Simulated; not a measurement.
# C₃H₄AlClO₃ (SMILES [OH][Al-]1([Cl])[O]C=CC=[O+]1): what the fields show

Input

```
crystal:
  periodic: [false, false, false]
  atoms:
    - {symbol: O, position_ang: [-1.799225, -0.381274, 1.943003]}
    - {symbol: Al, position_ang: [-0.316466, 0.210806, 1.383972]}
    - {symbol: Cl, position_ang: [0.978860, 1.222966, 2.704674]}
    - {symbol: O, position_ang: [-0.574971, 1.229469, -0.099752]}
    - {symbol: C, position_ang: [-0.152861, 0.963342, -1.264923]}
    - {symbol: C, position_ang: [0.575479, -0.163276, -1.623138]}
    - {symbol: C, position_ang: [0.903351, -1.138086, -0.690228]}
    - {symbol: O, position_ang: [0.601937, -1.112585, 0.540675]}
    - {symbol: H, position_ang: [-2.091090, -0.281097, 2.845909]}
    - {symbol: H, position_ang: [-0.399830, 1.698957, -2.035770]}
    - {symbol: H, position_ang: [0.884652, -0.288897, -2.650697]}
    - {symbol: H, position_ang: [1.467163, -2.015425, -1.019926]}
basis:
  gaussian: {orbitals: def2-TZVPP}
hamiltonian: {xc: pbe0, dispersion: d4}
output: {orbitals: {seedname: orbitals}}
```

Run with:

```sh
dft run in.yaml --threads 8 --pin off --events-out ev --progress --plain --max-ram 20889MiB
```

Geometry: PBE0-D4/def2-TZVP.

These are results of an electronic-structure code, RKS PBE0-D4/def2-TZVPP, not measurements.

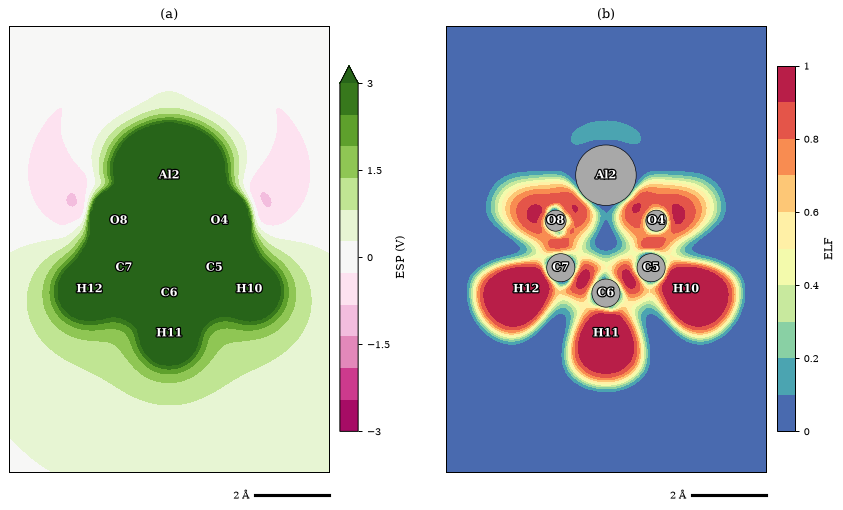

Figure 1. (a) molecular electrostatic potential; (b) ELF on the plane of atoms C5, C6 and C7. Grey discs cover the atomic cores in the ELF map.

Q: Describe what can be read from this map.

A: The section cuts through Al, O, C and H sites. C–O (1.27 Å): the ELF peaks at about 0.90 between the atoms: a short, strongly polar bond. C–C (1.39 Å): the ELF peaks at about 0.95 between the atoms, as expected for a covalent bond. Al–O (1.82 Å): the ELF peaks at about 0.90 in the valence shell of O, 0.6 Å from its nucleus, and is about 0.50 at the midpoint. C–H (1.08 Å): the ELF climbs to about 1 towards the hydrogen, as it does in any bond to H: a covalent bond by its length. The ELF also peaks beside O8 and O4, away from the bonds: lone-pair regions. In this plane, outside the dense part of the molecule, the potential is most negative (−0.9 V) near O4 and O8.

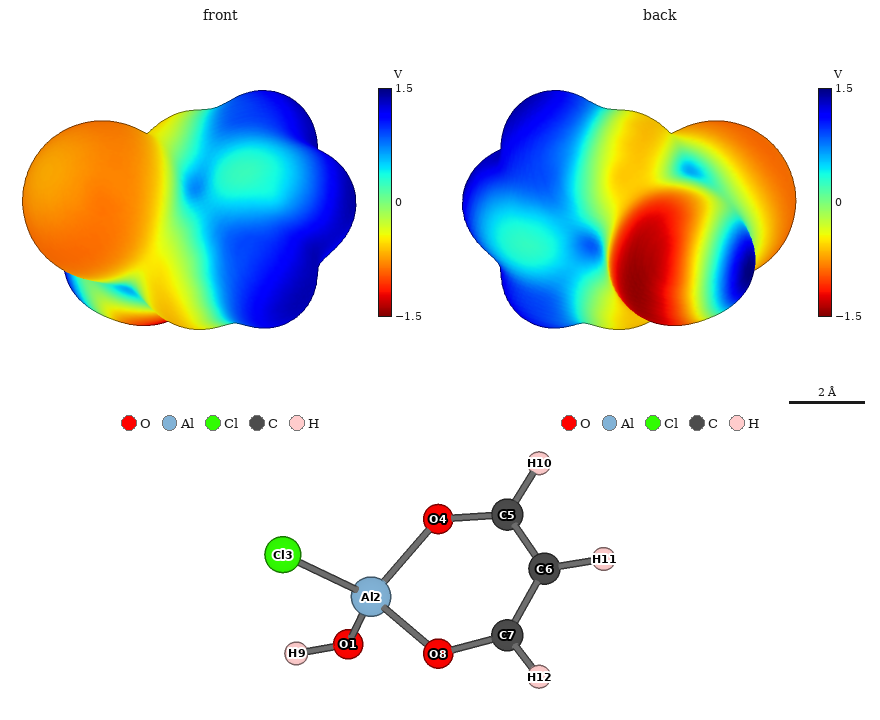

Figure 2. The molecular electrostatic potential painted on the density surface at 0.001 e/bohr³, seen from the front and from behind; red is negative and blue positive. The bare structure is drawn below in the same view.

Q: Where is the surface potential most negative and most positive?

A: The most negative region (about −1.4 V) lies over O1, the most positive (about +1.4 V) over H9 and H11. O1 is a likely acceptor of a hydrogen bond.

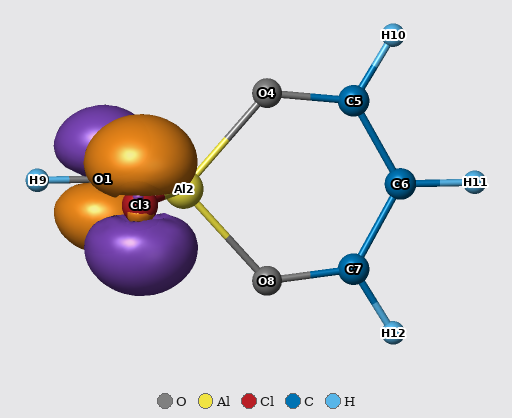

Figure 3. The HOMO−1 at ±0.2 Å⁻³ᐟ² (orange and purple are the two phases), seen across its widest extent.

Q: What is the character of this orbital?

A: It lies mainly on Cl3 (about 50 %) and O1 (about 35 %); largely a combination of lone pairs on Cl3 and O1. Its energy is −8.54 eV.

A run of the PBE0-D4/def2-TZVPP single point behind this (12 atoms in its input) needed 8.5 s of wall time on 8 threads of AMD EPYC. The host was shared, so the time is rough. The program was a development build.
